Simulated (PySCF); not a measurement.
Excited-state calculation, with input and output: CH₅BF₂SSi

- system: CH₅BF₂SSi, SMILES FB(F)CS[SiH3]
- method: TDA PBE0/ANO-RCC-VDZP, vertical, gas phase, core orbitals frozen in the response (PySCF 2.14.0)

The geometry comes from this level: GFN2-xTB. It belongs to a series of runs on one base structure; here: PBE0/ANO-RCC-VDZP; 12 states, TDA.

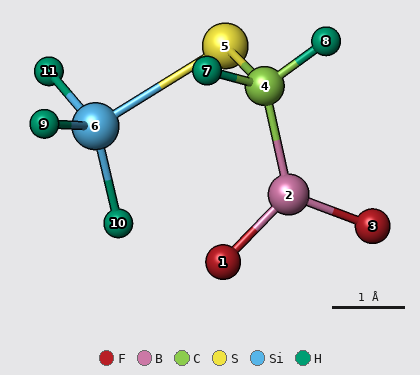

Figure 1. The structure (ball-and-stick view, seen at a tilt; atoms are numbered from 1 in the order of the input).

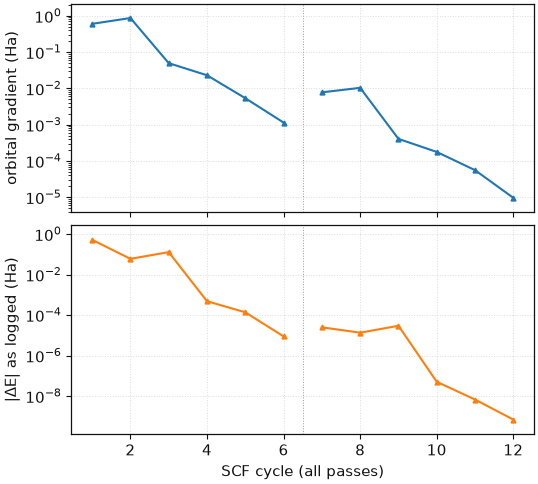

Figure 2. Convergence of the self-consistent field: orbital gradient and size of the energy change against the SCF cycle. The dotted line marks the change from a coarse to the final integration grid. The first 6 cycles use a coarse grid, the final grid takes over at cycle 7, and the field converges after 12 cycles in all.

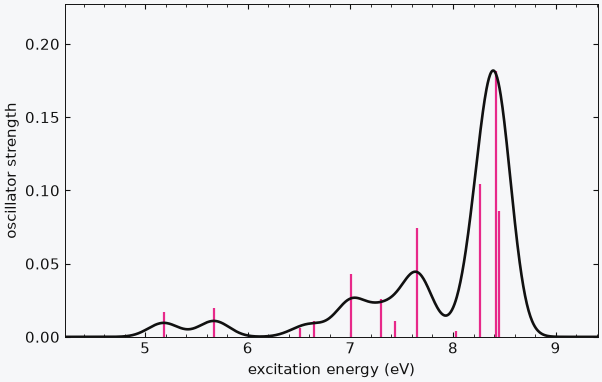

Figure 3. Computed excitations as sticks (degenerate states added up, dark ones marked on the axis), with a Gaussian envelope of 0.35 eV full width at half maximum, scaled to the tallest. Of the 12 states the lowest lies at 5.18 eV (f = 0.017); the strongest line is at 8.42 eV, or 147 nm (f = 0.182).

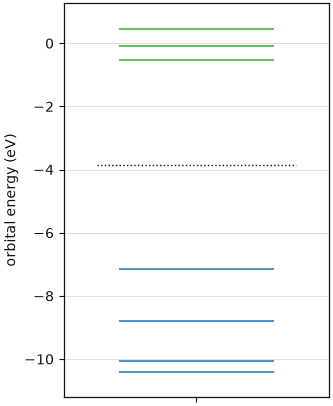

Figure 4. Orbital energies near the frontier; the dotted line parts filled from empty levels, and levels within 0.02 eV of each other stand side by side. Highest filled −7.15 eV, lowest empty −0.54 eV, 6.61 eV apart.

The input and output of the run follow.

### The input
```
{"job": {"kind": "uv", "xc": "PBE0", "basis": "ANO-RCC-VDZP", "nstates": 12, "ntriplets": 0, "tda": true}, "charge": 0, "multiplicity": 1}
F     -0.976128     1.737804    -0.061040
B     -1.479327     0.567359    -0.415581
F     -2.201147     0.604157    -1.513349
C     -1.143479    -0.752029     0.359483
S      0.399031    -1.375598    -0.457923
Si     1.836582     0.152748     0.032589
H     -0.925957    -0.631166     1.418093
H     -1.868256    -1.550721     0.224934
H      1.602751     0.504552     1.427946
H      1.670665     1.293043    -0.857681
H      3.090690    -0.547479    -0.183435
```

The first line tells a small driver script what to run in PySCF; the rest is the geometry in Å.

Command:
```bash
OMP_NUM_THREADS=1 python <driver script> task.json out
```

### The program's output
```
coarse grid: 10696 points
cycle   1  E = -952.5716587289  dE =  5.209e-01  |g| = 6.013e-01  |ddm| = 4.271e+00
cycle   2  E = -952.5118155012  dE =  5.984e-02  |g| = 8.705e-01  |ddm| = 9.217e-01
cycle   3  E = -952.6399026518  dE = -1.281e-01  |g| = 4.969e-02  |ddm| = 5.150e-01
cycle   4  E = -952.6403835461  dE = -4.809e-04  |g| = 2.304e-02  |ddm| = 6.704e-02
cycle   5  E = -952.6405199520  dE = -1.364e-04  |g| = 5.381e-03  |ddm| = 2.734e-02
cycle   6  E = -952.6405287491  dE = -8.797e-06  |g| = 1.146e-03  |ddm| = 7.505e-03
final grid: 96160 points
cycle   7  E = -952.6453196862  dE = -2.468e-05  |g| = 7.783e-03  |ddm| = 2.377e-02
cycle   8  E = -952.6453062676  dE =  1.342e-05  |g| = 1.038e-02  |ddm| = 1.875e-02
cycle   9  E = -952.6453357411  dE = -2.947e-05  |g| = 4.071e-04  |ddm| = 1.112e-02
cycle  10  E = -952.6453357913  dE = -5.023e-08  |g| = 1.776e-04  |ddm| = 6.303e-04
cycle  11  E = -952.6453357980  dE = -6.684e-09  |g| = 5.591e-05  |ddm| = 1.675e-04
cycle  12  E = -952.6453357987  dE = -6.810e-10  |g| = 9.661e-06  |ddm| = 5.194e-05
converged SCF energy = -952.6453357987

Static polarisability (au): isotropic 66.468, principal 54.625 65.640 79.138

Singlet excitations
state   eV       nm        f      main configurations
  1   5.1791    239.4   0.01720   H->L 0.94
  2   5.6707    218.6   0.01961   H->L+1 0.94
  3   6.5098    190.5   0.00627   H->L+2 0.86, H->L+3 0.10
  4   6.6441    186.6   0.01057   H->L+3 0.83, H->L+2 0.10
  5   7.0062    177.0   0.04309   H-1->L 0.84
  6   7.2976    169.9   0.02569   H->L+4 0.57, H-1->L+1 0.18, H->L+5 0.14
  7   7.4364    166.7   0.01073   H->L+5 0.47, H->L+4 0.33, H-1->L+1 0.16
  8   7.6530    162.0   0.07451   H-1->L+1 0.53, H->L+5 0.28
  9   8.0320    154.4   0.00392   H->L+6 0.67, H-1->L+2 0.26
 10   8.2596    150.1   0.10451   H-1->L+3 0.47, H-1->L+2 0.22, H->L+6 0.13
 11   8.4176    147.3   0.18183   H-2->L 0.44, H-1->L+2 0.19, H-1->L+3 0.14
 12   8.4513    146.7   0.08571   H-2->L 0.31, H-1->L+3 0.29, H-2->L+1 0.13
```

### Results in brief

| quantity | value |
| --- | --- |
| outcome | converged |
| total energy | −952.645336 hartree |
| HOMO | −7.15 eV |
| LUMO | −0.54 eV |
| dipole moment | 1.74 D |
| mean polarisability | 66.47 a.u. |
| lowest excitation | 5.18 eV |
| hardware | 1 CPU thread, shared host |
| wall time | 10 s |
| peak memory | 0.57 GiB |

Settings chosen away from the usual ones: PBE0/ANO-RCC-VDZP; 12 states, TDA.

Hardware used: one thread of Arm Neoverse V1. The machine was shared with other jobs.
